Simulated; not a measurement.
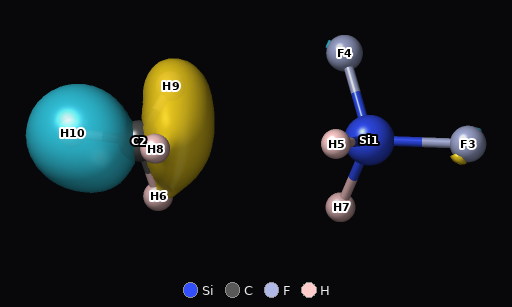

F$_{2}$H$_{2}$Si···CH$_{4}$. The HOMO−1 at ±0.2 Å⁻³ᐟ² (yellow and cyan are the two phases), seen at a tilt.

The product side of a reaction path; geometry: PBE0-D4/def2-TZVP.

These are results of RKS PBE0-D4/def2-TZVPP, not measurements.

```yaml
atoms:
  - { symbol: Si, position_ang: [-0.9603, -0.7043, -1.3907] }
  - { symbol: C, position_ang: [0.9657, 0.7574, 1.4047] }
  - { symbol: F, position_ang: [-1.8143, -1.2609, -2.6061] }
  - { symbol: F, position_ang: [-0.2976, -1.9454, -0.6578] }
  - { symbol: H, position_ang: [-1.8748, -0.0335, -0.4491] }
  - { symbol: H, position_ang: [1.3518, 1.2381, 0.5057] }
  - { symbol: H, position_ang: [0.1116, 0.1523, -1.9298] }
  - { symbol: H, position_ang: [-0.0640, 1.0714, 1.5762] }
  - { symbol: H, position_ang: [1.0055, -0.3258, 1.2890] }
  - { symbol: H, position_ang: [1.5765, 1.0508, 2.2580] }
```

Where does this orbital lie, and at what energy?

It lies mainly on C2 (about 50 %), H10 (about 30 %) and H9 (about 10 %). Its energy is −11.14 eV.

Timing: the PBE0-D4/def2-TZVPP run behind this (10 atoms in its input) took 1.8 s of wall time on 4 threads of Arm Neoverse V1. Launch command: `dft run in.yaml --threads 4 --pin off --events-out ev --progress --plain --max-ram 9574MiB`. The host was shared, so the time is rough. The program was a development build.
